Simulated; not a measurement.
**CH9FOSi3: density, localisation and related maps**

```xyz
15

C     1.7341    1.2181   -2.0387
F    -0.6506   -1.1377   -1.4802
O     1.1331    0.7664   -0.8407
Si   -0.4324    0.2549   -0.6526
Si   -0.5780   -0.1571    1.6443
Si    1.6152   -0.6885    2.3055
H     1.9454    0.3760   -2.7201
H     1.0917    1.9442   -2.5701
H     2.6847    1.7132   -1.7899
H    -1.3698    1.2357   -1.2726
H    -1.5334   -1.2697    1.9244
H    -1.0555    1.0715    2.3491
H     2.4755    0.5206    2.1691
H     1.6526   -1.1519    3.7248
H     2.1447   -1.7753    1.4324
```

Geometry: B3LYP-D3(BJ)/def2-SVP.

Level of theory: isolated molecule in a Gaussian basis; Kohn-Sham density functional theory, functional PBE0.

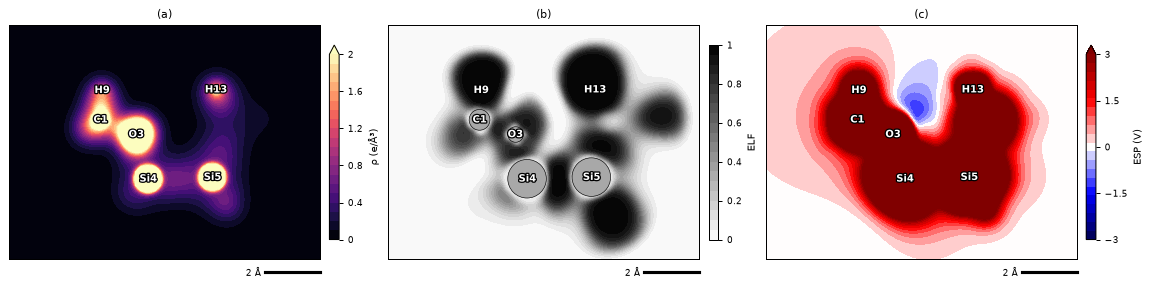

Figure 1. (a) electron density; (b) electron localisation function; (c) electrostatic potential on the plane of atoms C1, O3 and Si4. Grey discs cover the atomic cores in the ELF map.

Q: Read the bonding off the picture.

A: The section cuts through C, O, Si and H sites. C–O (1.41 Å): ρ at the midpoint is about 2 e/Å³, with its minimum of 1.7 e/Å³ about 0.5 Å from C; the ELF peaks at about 0.85 between the atoms: a polar covalent bond. Si–O (1.66 Å): the density is about 1.1 e/Å³ at the midpoint; the ELF peaks at about 0.90 between the atoms; a shared but strongly polarised pair. Si–Si (2.34 Å): ρ at the midpoint is about 0.67 e/Å³; the ELF peaks at about 1 between the atoms: a covalent bond. C–H (1.10 Å): ρ at the midpoint is about 2 e/Å³; the ELF climbs to about 1 towards the hydrogen, as it does in any bond to H; an ordinary covalent bond to hydrogen. The ELF also peaks beside O3, away from the bonds: lone-pair regions. In this plane, outside the dense part of the molecule, the potential is most negative (−1.2 V) near O3.

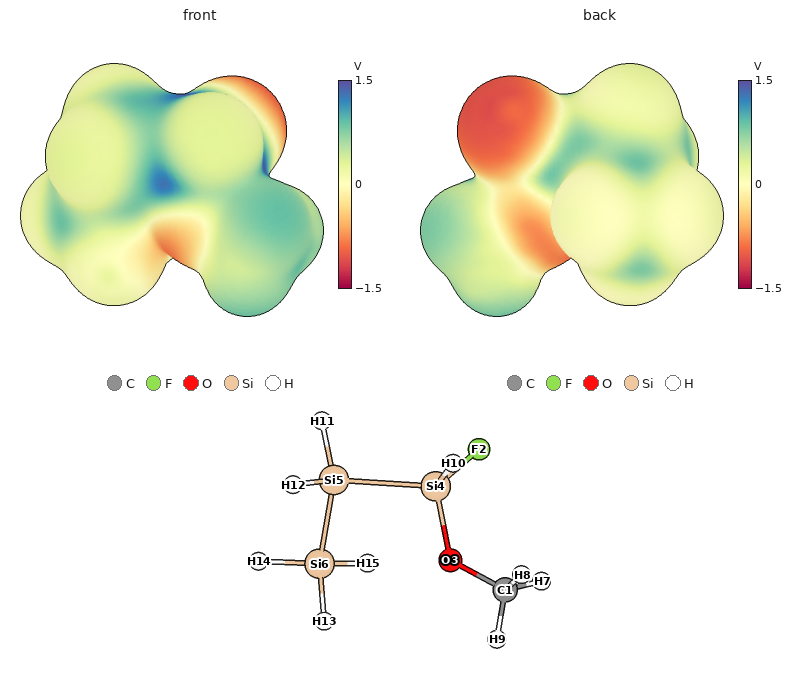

Figure 2. The molecular electrostatic potential painted on the density surface at 0.002 e/bohr³, seen from the front and from behind; red is negative and blue positive. The bare structure is drawn below in the same view.

Q: Describe the electrostatic potential map.

A: The most negative region (about −1.1 V) lies over F2, the most positive (about +1.3 V) over Si4.

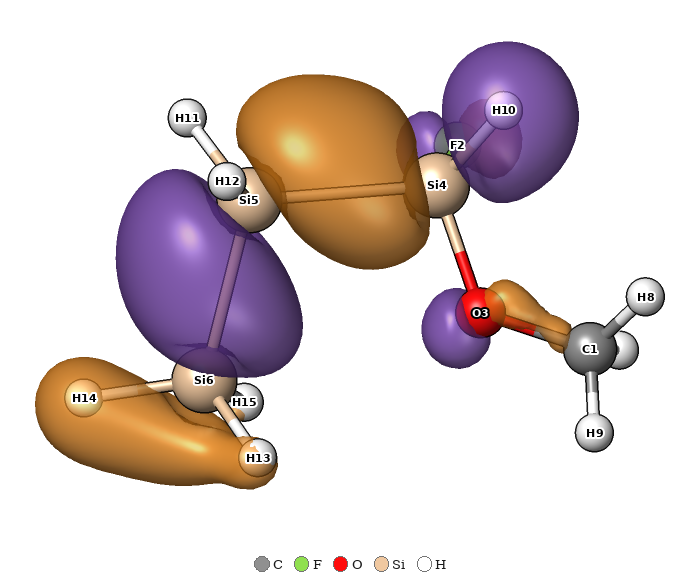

Figure 3. One frontier orbital at ±0.1 Å⁻³ᐟ² (orange and purple are the two phases), seen across its widest extent.

Q: Which orbital is it: HOMO or LUMO?

A: The HOMO, at −7.98 eV. By Hirshfeld shares it lies mainly on Si5 (about 35 %), Si4 (about 20 %), Si6 (about 20 %) and H10 (about 10 %).

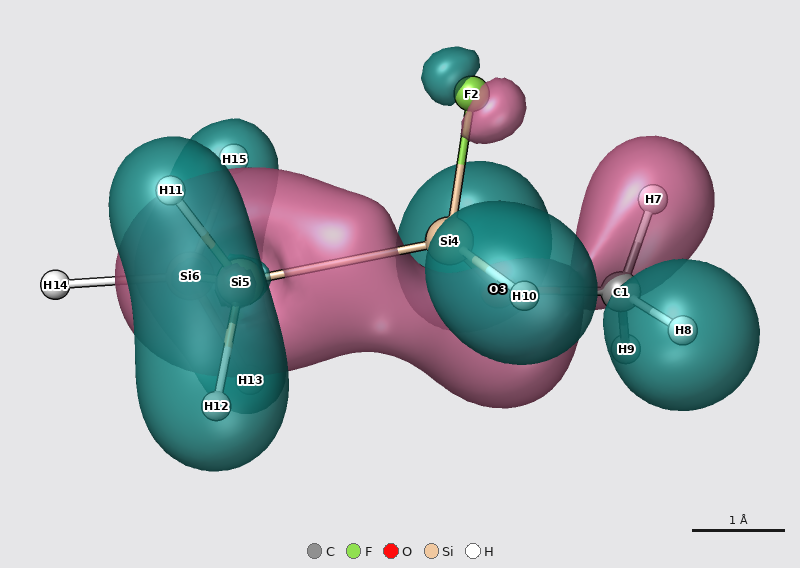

Figure 4. The HOMO−1 at ±0.08 Å⁻³ᐟ² (teal and pink are the two phases), seen from one side.

Q: What is the character of this orbital?

A: It lies mainly on O3 (about 35 %), Si5 (about 15 %), Si6 (about 10 %), Si4 (about 10 %) and C1 (about 10 %). Its energy is −8.71 eV.

The run behind this (15 atoms in its input) took 7.8 s (wall time) on 2 threads of Intel Xeon Platinum 8488C (Sapphire Rapids). Command: `dft run input.yaml --threads 2 --pin off --max-ram 5220MiB --events-out events.jsonl --progress --plain --runs-dir runs`. The host was shared with other jobs. The program was a development build.
